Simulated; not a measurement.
Run report: C₃H₉Si, geometry relaxation

The run: geometry relaxation of C₃H₉Si, multiplicity 2. Method and program: r2SCAN/def2-SVP, UKS.

Figures and captions count atoms from 1; the log counts them from 0 in places.

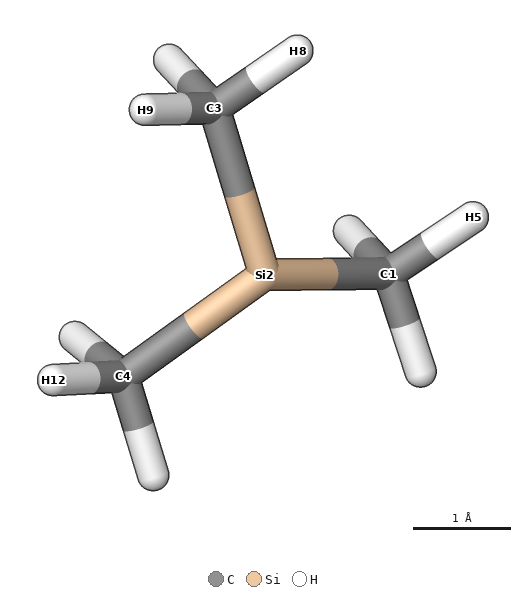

The starting structure (stick view, seen at a tilt; atoms are numbered from 1 in the order of the input).

Input file:
```yaml
crystal:
  periodic: [false, false, false]
  atoms:
    - symbol: C
      position_ang: [-1.679640, 0.559980, 0.221630]
    - symbol: Si
      position_ang: [0.108620, 0.309060, -0.233500]
    - symbol: C
      position_ang: [1.207070, 0.337140, 1.270020]
    - symbol: C
      position_ang: [0.349340, -1.247580, -1.226910]
    - symbol: H
      position_ang: [-1.816280, 1.498060, 0.764110]
    - symbol: H
      position_ang: [-2.029610, -0.257080, 0.859450]
    - symbol: H
      position_ang: [-2.308980, 0.589150, -0.670580]
    - symbol: H
      position_ang: [1.092710, 1.274230, 1.819320]
    - symbol: H
      position_ang: [2.257290, 0.235130, 0.987910]
    - symbol: H
      position_ang: [0.953250, -0.486500, 1.943870]
    - symbol: H
      position_ang: [0.068050, -2.124680, -0.636610]
    - symbol: H
      position_ang: [1.393020, -1.360400, -1.528500]
    - symbol: H
      position_ang: [-0.265160, -1.233270, -2.129770]
basis:
  gaussian: {orbitals: def2-SVP}
magnetization: {spin_polarized: true, initial_magnetization: 1}
hamiltonian: {xc: {name: r2SCAN}}
relax: {}
```

Machine: 1 thread of Intel Xeon @ 2.50GHz (Skylake/Cascade Lake), 64 GiB of memory available, shared host.

Launched with:
```bash
dft run input.yaml --threads 1 --pin off --max-ram 3480MiB --events-out events.jsonl --progress --plain --runs-dir runs
```

What the program printed:
```
The last accepted step is kept in runs//last_step.txt (removed where the run ends without a failure and the disk answers)
Functional definition: r2SCAN
  name "r2SCAN"
  parameter k0 = 0.174
  parameter k1 = 0.065
  parameter a1 = 4.9479
  exchange = r2scan_x(k0 = k0, k1 = k1, a1 = a1)
  correlation = r2scan_c
1192 factors; their error is unknown
mean field evaluation 1: about -11113.1581 eV, gradient 5.4e1 eV
mean field evaluation 2: about -11104.4727 eV, gradient 6.4e1 eV
mean field evaluation 4: about -11127.3650 eV, gradient 1.5e0 eV
mean field evaluation 8: about -11127.3193 eV, gradient 3.0e-2 eV
mean field evaluation 16: about -11127.3193 eV, gradient 5.5e-5 eV
mean field -11127.31933117 eV, -408.9214430525 hartree, gradient 5.5e-5 eV, S^2 0.752816; 0 other end points of the search recorded, 0 dependent functions left out
the calculation of the forces begins
reference -11127.31934331 eV, -408.9214434988 hartree; 21, 20 occupied and 84, 85 virtual orbitals, 1192 factors
relax step   1: F+E_penalty+E_count = -11127.31933117 eV  Δ(F+E_penalty+E_count) = +0.000e0 eV  max|allowed force component| = 5.243e-1 eV/Å  Δτ_max = 0.0000 Å  (29 SCF iters, accepted)
these checks for a lower state are left out or cut short: starts, cluster_reference, orbital_swaps, neighbouring_geometries, increment
1192 factors; their error is unknown
mean field -11127.35654523 eV, -408.9228106441 hartree, gradient 1.8e-5 eV, S^2 0.752763; 0 other end points of the search recorded, 0 dependent functions left out
the calculation of the forces begins
reference -11127.35655743 eV, -408.9228110922 hartree; 21, 20 occupied and 84, 85 virtual orbitals, 1192 factors
relax step   2: F+E_penalty+E_count = -11127.35654523 eV  Δ(F+E_penalty+E_count) = -3.721e-2 eV  max|allowed force component| = 9.519e-2 eV/Å  Δτ_max = 0.0449 Å  (32 SCF iters, accepted)
these checks for a lower state are left out or cut short: starts, cluster_reference, orbital_swaps, neighbouring_geometries, increment
1192 factors; their error is unknown
mean field -11127.36198771 eV, -408.9230106513 hartree, gradient 2.1e-5 eV, S^2 0.752801; 0 other end points of the search recorded, 0 dependent functions left out
the calculation of the forces begins
reference -11127.36199995 eV, -408.9230111014 hartree; 21, 20 occupied and 84, 85 virtual orbitals, 1192 factors
relax step   3: F+E_penalty+E_count = -11127.36198771 eV  Δ(F+E_penalty+E_count) = -5.442e-3 eV  max|allowed force component| = 5.536e-2 eV/Å  Δτ_max = 0.0205 Å  (30 SCF iters, accepted)
these checks for a lower state are left out or cut short: starts, cluster_reference, orbital_swaps, neighbouring_geometries, increment
1192 factors; their error is unknown
mean field evaluation 32: about -11127.3621 eV, gradient 2.6e-1 eV
mean field -11127.36241858 eV, -408.9230264857 hartree, gradient 2.3e-5 eV, S^2 0.752779; 0 other end points of the search recorded, 0 dependent functions left out
the calculation of the forces begins
reference -11127.36243081 eV, -408.9230269351 hartree; 21, 20 occupied and 84, 85 virtual orbitals, 1192 factors
relax step   4: F+E_penalty+E_count = -11127.36241858 eV  Δ(F+E_penalty+E_count) = -4.309e-4 eV  max|allowed force component| = 1.557e-2 eV/Å  Δτ_max = 0.0082 Å  (27 SCF iters, accepted)
these checks for a lower state are left out or cut short: starts, cluster_reference, orbital_swaps, neighbouring_geometries, increment
1192 factors; their error is unknown
mean field -11127.36244736 eV, -408.9230275435 hartree, gradient 1.7e-5 eV, S^2 0.752779; 0 other end points of the search recorded, 0 dependent functions left out
the calculation of the forces begins
reference -11127.36245959 eV, -408.9230279927 hartree; 21, 20 occupied and 84, 85 virtual orbitals, 1192 factors
relax step   5: F+E_penalty+E_count = -11127.36244736 eV  Δ(F+E_penalty+E_count) = -2.878e-5 eV  max|allowed force component| = 5.144e-3 eV/Å  Δτ_max = 0.0015 Å  (25 SCF iters, accepted)
these checks for a lower state are left out or cut short: starts, cluster_reference, orbital_swaps, neighbouring_geometries, increment
1192 factors; their error is unknown
mean field -11127.36219221 eV, -408.9230181669 hartree, gradient 1.5e-5 eV, S^2 0.752779; 0 other end points of the search recorded, 0 dependent functions left out
the calculation of the forces begins
reference -11127.36220444 eV, -408.9230186163 hartree; 21, 20 occupied and 84, 85 virtual orbitals, 1192 factors
relax step   6: F+E_penalty+E_count = -11127.36219221 eV  Δ(F+E_penalty+E_count) = +2.552e-4 eV  max|allowed force component| = 5.659e-2 eV/Å  Δτ_max = 0.0193 Å  (32 SCF iters, rejected (line search))
relax step   7: F+E_penalty+E_count = -11127.36244736 eV  Δ(F+E_penalty+E_count) = +0.000e0 eV  max|allowed force component| = 5.144e-3 eV/Å  Δτ_max = 0.0000 Å  (25 SCF iters, accepted)
1192 factors; their error is unknown
mean field evaluation 64: about -11127.3624 eV, gradient 6.5e-4 eV
```

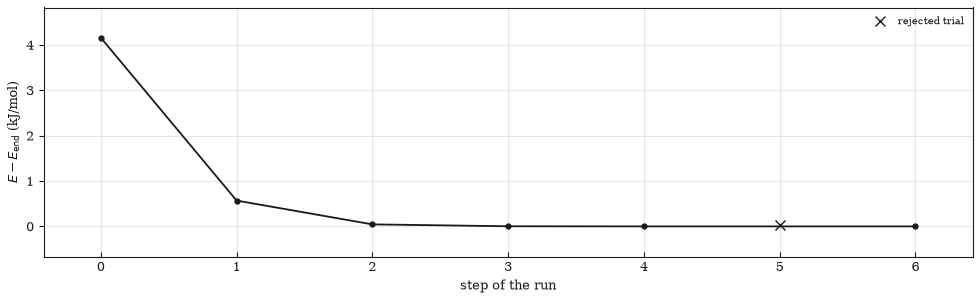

Progress of the relaxation, step by step (the first geometry is step 0 here and step 1 in the log).

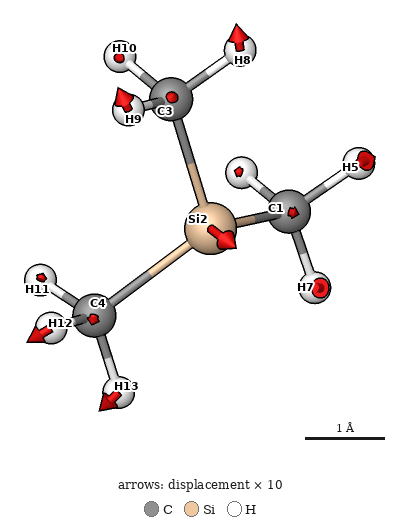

The starting structure with the displacements as red arrows, magnified 10 times (ball-and-stick view, seen at a tilt). The two geometries are laid on each other by the best rigid fit. The energy falls by 4.16 kJ/mol in 6 geometry steps. Largest force component: 0.52 eV/Å at the start, 0.0051 eV/Å at the end. The line search rejected the trial step at point 5 (counted from 0) and went back. The atom that moves furthest after the best rigid fit is Si2 (0.057 Å). By element the largest moves are Si 0.057 Å, H 0.037 Å, C 0.015 Å. Distances before and after: C1–Si2 1.862 → 1.889 Å, C1–H6 1.094 → 1.106 Å, C1–H5 1.092 → 1.102 Å. (Atoms are counted from 1 in the order of the input.)

```
mean field -11127.36244736 eV, -408.9230275435 hartree, gradient 1.7e-5 eV, S^2 0.752779; 1 other end points of the search recorded, 0 dependent functions left out
the calculation of the forces begins
reference -11127.36245959 eV, -408.9230279927 hartree; 21, 20 occupied and 84, 85 virtual orbitals, 1192 factors
Total energy: -11127.36245959 eV, -408.9230279927 hartree
Atom 0 at    -1.689116     0.570522     0.218232 Å, force    -0.005144     0.002319     0.000317 eV/Å
Atom 1 at     0.123935     0.352597    -0.266355 Å, force    -0.000546    -0.001583     0.001197 eV/Å
Atom 2 at     1.217937     0.346082     1.273982 Å, force     0.004026     0.001580     0.003640 eV/Å
Atom 3 at     0.354057    -1.249753    -1.240539 Å, force     0.001279    -0.003447    -0.004298 eV/Å
Atom 4 at    -1.849748     1.506458     0.776926 Å, force     0.000392    -0.000519    -0.000142 eV/Å
Atom 5 at    -2.021754    -0.264489     0.862282 Å, force     0.002857    -0.000372    -0.000729 eV/Å
Atom 6 at    -2.345597     0.590749    -0.666381 Å, force     0.000556    -0.000258     0.000285 eV/Å
Atom 7 at     1.110200     1.278026     1.851724 Å, force    -0.000306    -0.000463    -0.000386 eV/Å
Atom 8 at     2.282747     0.233173     1.014479 Å, force    -0.000637    -0.000141    -0.000131 eV/Å
Atom 9 at     0.945396    -0.493457     1.940005 Å, force    -0.001731    -0.000035    -0.002426 eV/Å
Atom 10 at     0.063870    -2.122344    -0.626480 Å, force    -0.000382     0.002506     0.001568 eV/Å
Atom 11 at     1.403157    -1.391478    -1.545847 Å, force    -0.000429     0.000228     0.000465 eV/Å
Atom 12 at    -0.265403    -1.262846    -2.151589 Å, force     0.000066     0.000186     0.000640 eV/Å
Dipole moment:    -0.035673    -0.101447     0.076639 e Å
```

Trajectory as extended XYZ (Å, eV, eV/Å), 7 frames, from step=1 to step=7:
```
13
Properties=species:S:1:pos:R:3:forces:R:3 step=1 energy=-11127.31933
C    -1.6796    0.5600    0.2216    0.0106   0.0090  -0.0095
Si    0.1086    0.3091   -0.2335    0.1841   0.5243  -0.3959
C     1.2071    0.3371    1.2700   -0.0006   0.0099  -0.0137
C     0.3493   -1.2476   -1.2269    0.0024   0.0162  -0.0040
H    -1.8163    1.4981    0.7641   -0.0888   0.2561   0.1701
H    -2.0296   -0.2571    0.8595   -0.1960  -0.2633   0.2341
H    -2.3090    0.5891   -0.6706   -0.2253   0.0042  -0.2271
H     1.0927    1.2742    1.8193   -0.0062   0.2499   0.2000
H     2.2573    0.2351    0.9879    0.3162  -0.0378  -0.0304
H     0.9533   -0.4865    1.9439   -0.0370  -0.2752   0.2921
H     0.0680   -2.1247   -0.6366   -0.0839  -0.3626   0.1545
H     1.3930   -1.3604   -1.5285    0.2917  -0.0831  -0.1020
H    -0.2652   -1.2333   -2.1298   -0.1672  -0.0476  -0.2682
13
Properties=species:S:1:pos:R:3:forces:R:3 step=2 energy=-11127.35655
C    -1.6810    0.5640    0.2195   -0.0857   0.0584  -0.0078
Si    0.1207    0.3436   -0.2595    0.0311   0.0892  -0.0672
C     1.2101    0.3409    1.2695    0.0779   0.0460   0.0518
C     0.3510   -1.2462   -1.2312    0.0294  -0.0440  -0.0899
H    -1.8341    1.5017    0.7722   -0.0372   0.0730   0.0496
H    -2.0251   -0.2633    0.8621   -0.0193  -0.0794   0.0570
H    -2.3289    0.5887   -0.6681   -0.0747   0.0036  -0.0596
H     1.1013    1.2756    1.8374    0.0064   0.0695   0.0654
H     2.2707    0.2326    1.0024    0.0952  -0.0096   0.0020
H     0.9476   -0.4921    1.9425   -0.0326  -0.0783   0.0522
H     0.0651   -2.1245   -0.6291   -0.0286  -0.0711   0.0637
H     1.3986   -1.3779   -1.5367    0.0821  -0.0335  -0.0357
H    -0.2662   -1.2499   -2.1407   -0.0441  -0.0237  -0.0815
13
Properties=species:S:1:pos:R:3:forces:R:3 step=3 energy=-11127.36199
C    -1.6919    0.5717    0.2184   -0.0283  -0.0098   0.0159
Si    0.1217    0.3463   -0.2616    0.0194   0.0554  -0.0418
C     1.2201    0.3469    1.2759    0.0099  -0.0126   0.0299
C     0.3548   -1.2516   -1.2428   -0.0013  -0.0338  -0.0033
H    -1.8530    1.5088    0.7764    0.0183  -0.0166  -0.0095
H    -2.0292   -0.2615    0.8628   -0.0001   0.0045  -0.0027
H    -2.3487    0.5934   -0.6667    0.0246  -0.0051   0.0086
H     1.1135    1.2800    1.8533   -0.0101  -0.0145  -0.0199
H     2.2856    0.2352    1.0163   -0.0248  -0.0013  -0.0093
H     0.9509   -0.4913    1.9454    0.0025   0.0042  -0.0019
H     0.0657   -2.1275   -0.6324    0.0017   0.0028  -0.0041
H     1.4042   -1.3928   -1.5496   -0.0164   0.0143   0.0153
H    -0.2640   -1.2643   -2.1551    0.0046   0.0126   0.0228
13
Properties=species:S:1:pos:R:3:forces:R:3 step=4 energy=-11127.36242
C    -1.6891    0.5704    0.2183   -0.0156   0.0055   0.0019
Si    0.1239    0.3525   -0.2663   -0.0031  -0.0089   0.0067
C     1.2179    0.3460    1.2740    0.0114   0.0034   0.0116
C     0.3540   -1.2498   -1.2405    0.0034  -0.0114  -0.0117
H    -1.8500    1.5066    0.7768    0.0027  -0.0032  -0.0021
H    -2.0232   -0.2641    0.8625    0.0087   0.0016  -0.0040
H    -2.3458    0.5911   -0.6664    0.0042  -0.0006   0.0020
H     1.1105    1.2782    1.8517   -0.0012  -0.0029  -0.0035
H     2.2829    0.2334    1.0146   -0.0045   0.0001  -0.0011
H     0.9464   -0.4932    1.9412   -0.0038   0.0025  -0.0085
H     0.0642   -2.1235   -0.6275   -0.0001   0.0094   0.0023
H     1.4032   -1.3915   -1.5462   -0.0034   0.0023   0.0023
H    -0.2652   -1.2629   -2.1518    0.0014   0.0019   0.0040
13
Properties=species:S:1:pos:R:3:forces:R:3 step=5 energy=-11127.36245
C    -1.6891    0.5705    0.2182   -0.0051   0.0023   0.0003
Si    0.1239    0.3526   -0.2664   -0.0005  -0.0016   0.0012
C     1.2179    0.3461    1.2740    0.0040   0.0016   0.0036
C     0.3541   -1.2498   -1.2405    0.0013  -0.0034  -0.0043
H    -1.8497    1.5065    0.7769    0.0004  -0.0005  -0.0001
H    -2.0218   -0.2645    0.8623    0.0029  -0.0004  -0.0007
H    -2.3456    0.5907   -0.6664    0.0006  -0.0003   0.0003
H     1.1102    1.2780    1.8517   -0.0003  -0.0005  -0.0004
H     2.2827    0.2332    1.0145   -0.0006  -0.0001  -0.0001
H     0.9454   -0.4935    1.9400   -0.0017   0.0000  -0.0024
H     0.0639   -2.1223   -0.6265   -0.0004   0.0025   0.0016
H     1.4032   -1.3915   -1.5458   -0.0004   0.0002   0.0005
H    -0.2654   -1.2628   -2.1516    0.0001   0.0002   0.0006
13
Properties=species:S:1:pos:R:3:forces:R:3 step=6 energy=-11127.36219 accepted=F
C    -1.6902    0.5746    0.2158   -0.0566   0.0208   0.0087
Si    0.1208    0.3541   -0.2658    0.0544  -0.0281  -0.0076
C     1.2181    0.3432    1.2734   -0.0256   0.0093   0.0008
C     0.3548   -1.2509   -1.2374   -0.0245   0.0174   0.0102
H    -1.8514    1.5116    0.7732    0.0106  -0.0132   0.0058
H    -2.0264   -0.2600    0.8587    0.0005   0.0062  -0.0036
H    -2.3458    0.5989   -0.6697    0.0086  -0.0141   0.0028
H     1.1033    1.2678    1.8620    0.0063  -0.0089  -0.0086
H     2.2823    0.2417    1.0086    0.0138   0.0043   0.0009
H     0.9558   -0.5066    1.9305   -0.0053   0.0032  -0.0028
H     0.0786   -2.1234   -0.6168   -0.0043   0.0046   0.0022
H     1.4028   -1.3840   -1.5491    0.0100  -0.0025  -0.0124
H    -0.2730   -1.2738   -2.1428    0.0121   0.0010   0.0037
13
Properties=species:S:1:pos:R:3:forces:R:3 step=7 energy=-11127.36245
C    -1.6891    0.5705    0.2182   -0.0051   0.0023   0.0003
Si    0.1239    0.3526   -0.2664   -0.0005  -0.0016   0.0012
C     1.2179    0.3461    1.2740    0.0040   0.0016   0.0036
C     0.3541   -1.2498   -1.2405    0.0013  -0.0034  -0.0043
H    -1.8497    1.5065    0.7769    0.0004  -0.0005  -0.0001
H    -2.0218   -0.2645    0.8623    0.0029  -0.0004  -0.0007
H    -2.3456    0.5907   -0.6664    0.0006  -0.0003   0.0003
H     1.1102    1.2780    1.8517   -0.0003  -0.0005  -0.0004
H     2.2827    0.2332    1.0145   -0.0006  -0.0001  -0.0001
H     0.9454   -0.4935    1.9400   -0.0017   0.0000  -0.0024
H     0.0639   -2.1223   -0.6265   -0.0004   0.0025   0.0016
H     1.4032   -1.3915   -1.5458   -0.0004   0.0002   0.0005
H    -0.2654   -1.2628   -2.1516    0.0001   0.0002   0.0006
```

Results in brief:

- outcome: converged
- total energy: −408.923028 hartree
- basis functions: 105
- largest force: 0.006 eV/Å
- ⟨S²⟩: 0.753
- SCF solution under orbital rotations: stable
- dipole moment: 0.63 D
- wall time: 66 s
- peak memory: 0.23 GiB
